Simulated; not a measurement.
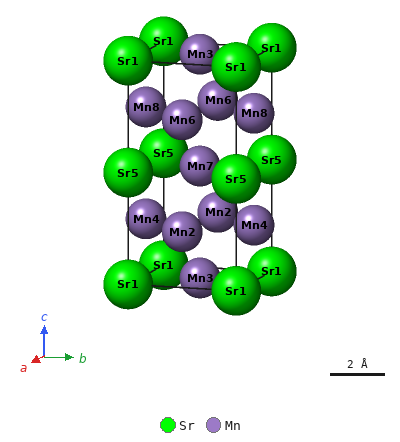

The structure (spheres-only view of the cell of the calculation, seen slightly off an axis; atoms are numbered from 1 in the order of the input). An atom can appear more than once, as a periodic image.

## SrMn$_{3}$: single-point calculation

- system: SrMn$_{3}$ (8 atoms in the cell)
- method: DFT PBE, scalar-relativistic, plane waves, PAW

The structure was built on a prototype by a generator; it need not be a known phase. The run did not end well. Figures and captions count atoms from 1; the log counts them from 0 in places.

The input
```yaml
crystal:
  lattice:
    - [4.2779027837, 0.0, 0.0]
    - [0.0, 4.2779027837, 0.0]
    - [0.0, 0.0, 8.5558055674]
  atoms:
    - { symbol: Sr, position: [0.0, 0.0, 0.0] }
    - { symbol: Mn, position: [0.0, 0.5, 0.25], spin: 3.97 }
    - { symbol: Mn, position: [0.5, 0.5, 0.0], spin: 3.92 }
    - { symbol: Mn, position: [0.5, 0.0, 0.25], spin: 3.97 }
    - { symbol: Sr, position: [0.0, 0.0, 0.5] }
    - { symbol: Mn, position: [0.0, 0.5, 0.75], spin: -3.97 }
    - { symbol: Mn, position: [0.5, 0.5, 0.5], spin: -3.92 }
    - { symbol: Mn, position: [0.5, 0.0, 0.75], spin: -3.97 }
basis:
  ecutwfc: 420
  ecutrho_ratio: 4
kpoints:
  mp_grid: { grid: [8, 8, 4] }
hamiltonian:
  xc: pbe
scf:
  occupations: { method: gaussian, width: 0.05 }
  lower_state_search: "off"
  n_extra_bands: 51
output:
  forces: true
  stress: true
  eigenvalues: true
  populations: true
  dos: { projected: true, de: 0.02, nscf_kmesh: { grid: [12, 12, 6] } }
  bader: true
  write_density: true
  write_potential: true
  elf: true
  volumetric_format: npy
magnetization:
  spin_polarized: true
checkpoint:
  read: start.run
  write: ck
  compress: false
  write_wavefunctions: false
  write_every: 100000
```

Machine: 2 threads of Arm Neoverse V2, 24 GiB of memory available, shared host.

Launch command:
```bash
dft run input.yaml --threads 2 --pin off --max-ram 2662MiB --backend cpu --events-out ev --progress --plain --runs-dir out
```

Log
```
Warning: checkpoint.read: spin seed differs: saved edc274b86edc…, current e7abb1c06209…; the loaded state replaces the seed-built initial guess (but the starting_ns of a DFT+U solve that opens without the state's occupation matrices), so the run may converge into the producing seed's basin, or, where the symmetry group that follows from this deck's starting moments and starting_ns does not hold the saved magnetisation, lose that magnetisation at its first build. Where atoms have moved since the state was saved, this difference can also decide whether moments are moved with them. A self-consistent run of this deck without the state starts from its starting moments and, under a DFT+U term, its starting_ns
scf.n_extra_bands = 51 over 55 filled bands (N_el = 110.0): the run solves 106 bands
Engine: dft, aarch64-unknown-linux-gnu
Pseudopotentials: kind: paw
Pseudopotential: Sr, paw, valence charge 10, recommended cutoff 420 eV (normal), Sr.paw
Pseudopotential: Mn, paw, valence charge 15, recommended cutoff 420 eV (normal), Mn.paw
Functional definition: PBE
  parameter kappa = 0.804
  parameter beta = 0.06672455060314922
  exchange = pbe_x(kappa = kappa, mu = beta*pi^2/3)
  correlation = pbe_c(beta = beta)
Crystal: 8 atoms, lattice volume = 156.575 Å³
Basis set: ecut = 420 eV, 3061 PW (Γ), exchange–correlation on 60×60×120 points (8 copies of the dense FFT grid, shifted against one another)
Bands: 106, of which v1, the nominal top of the filled ones, is band 55 counted from 1 (54 counted from 0)
Symmetry: 8 space group operations
Space group: P4mm (ITA 99), of the structure as read, at distance tolerance 5.4e-5 Å
Magnetic group: BNS 99.168 (UNI 828), of the structure as read, at distance tolerance 5.4e-5 Å
k-points: 45 of 256 (time reversal used)
Non-local potential: Sr, projectors of the file, l = 0: 3, l = 1: 2, l = 2: 2
Non-local potential: Mn, projectors of the file, l = 0: 3, l = 1: 2, l = 2: 3, l = 3: 1
PAW form: soft (Blöchl's): semilocal exchange-correlation on the pseudo side does not see the compensation charge
PAW one-centre angular grid: Sr, 110 points (default); XC on 64 Gauss nodes
PAW one-centre angular grid: Mn, 590 points (default); XC on 64 Gauss nodes
Initial density: read from a saved state, or passed on in memory by an earlier SCF of this step, an earlier step, the calling program or the single point that the run made first
Stability of the state it starts from, as read at its close in the collinear treatment: not read negative (Ritz values of 1 − χ₀K, real part plus size of imaginary part, from 0.92 to 1.0, by its mixing steps under the symmetry group of the SCF that read it); its run was given moments
Starting moments: Σ|m| = 23.72 μB on 6 of 8 sites; this step starts from the density that it was given
Initial wavefunctions: pseudopotential atomic-orbital guess
Functional: x = pbe(κ = 0.804, μ = 0.2195149727645171), c = pbe(β = 0.06672455060314922)
the translation (0, 0, 0.5) carries every atom to within crystal.symmetry.tolerance of an atom of its element with the starting moment reversed, but both spin channels are solved: the run starts from a saved state that isn't shown to keep it, or this solve from the single point that its walk made first
iter 1 solved again at ethr=2.76e-6 eV; its pass at ethr=3.10e-3 eV (dr2=3.04e-3 eV) is discarded
SCF iter   1: F=—  HF=-30474.409368 eV  |F-HF|=—  |Δ(HF+E_count)|=         —  Δρ=2.37e-6 (↑2.37e-6 ↓2.35e-6)  dr2=3.07e-8  dr2_m=1.51e-9  M=0.000 μB ∫|m|=22.629 μB  β_m=0.30  ethr=2.76e-6  ⟨swp⟩=6.9  Hψ=72155  notcnv=0  defer=5
eigensolver tolerance schedule: the retry pair's looser diagonalisation over-reported the residual by 98904.17 of it (diagonalisation noise at an unbounded share of the residual, at the tolerance the schedule requests for it); recorded, not acted on — ethr = c·dr2/N_el stays at c = 1.0e-1
preconditioner: auto → Kerker (q_TF=auto, 2.572 Å⁻¹)  [metal: Δε(μ)=0.006 eV  Ē_g=12.968 eV  σ=0.050 eV  W_gap=0.06  n_scr=46 (ndim 8)  ℏωp=22.6 eV  f_vac=0.000  D(μ)=9.95/eV (n_scr^D=116)]
spin=Collinear: Kerker preconditioning applied to the charge; magnetization (m = ρ↑ − ρ↓) channel mixes plain (no charge-response kernel on spin).
SCF iter   2: F=—  HF=-30474.409371 eV  |F-HF|=—  |Δ(HF+E_count)|=   2.72e-6  Δρ=1.33e-6 (↑1.32e-6 ↓1.33e-6)  dr2=1.08e-8  dr2_m=1.42e-10  M=-0.000 μB ∫|m|=22.629 μB  β_m=0.26  ethr=2.79e-11  ⟨swp⟩=16.3  Hψ=87955  notcnv=0
SCF iter   3: F=-30474.409371 eV  HF=-30474.409371 eV  |F-HF|=9.75e-10  |Δ(HF+E_count)|=  7.86e-10  Δρ=6.48e-7 (↑6.31e-7 ↓6.48e-7)  dr2=1.52e-9  dr2_m=3.81e-10  M=0.000 μB ∫|m|=22.629 μB  ethr=9.82e-12  ⟨swp⟩=5.4  Hψ=38613  notcnv=0
SCF 1 converged in 3 iterations: F = -30474.409371 eV  dr2 = 1.52e-9
  greatest PAW one-centre occupation: 1.002 electrons in one spin orbital (limit 2), on the Mn atom at site 5 (counted from 0), in its partial waves of l = 1
NSCF: frozen V_eff on 112 k-points
```

What the run reported

- outcome: stopped at the time limit
- space group (tolerance 0.01 Å): Pm-3m (221)
- wall time: 2 min (CPU time 3.9 min)
- peak memory: 2.2 GiB

What went wrong

The run was cut off by its time limit, so the output is incomplete.
